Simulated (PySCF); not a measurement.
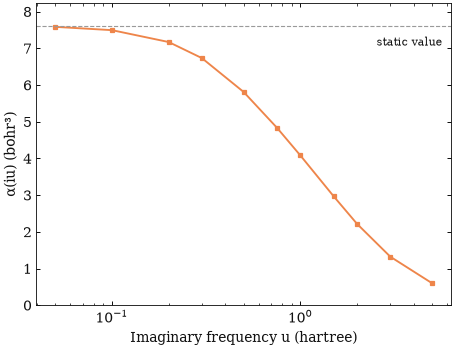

Dipole polarisability at imaginary frequency of Hg²⁺ ([Xe] 4f¹⁴ 5d¹⁰). Coupled response at the BLYP level; PySCF, aug-cc-pwCVDZ-PP with a 60-electron core potential, unrestricted single determinants, no spin-orbit coupling.

Question: What follows from the curve?

Answer: The static dipole polarisability is 7.62 bohr³; α(iu) falls to half of it near u = 1.1 hartree. The Casimir–Polder integral gives C₆ = 48.4 hartree bohr⁶ for two such species.
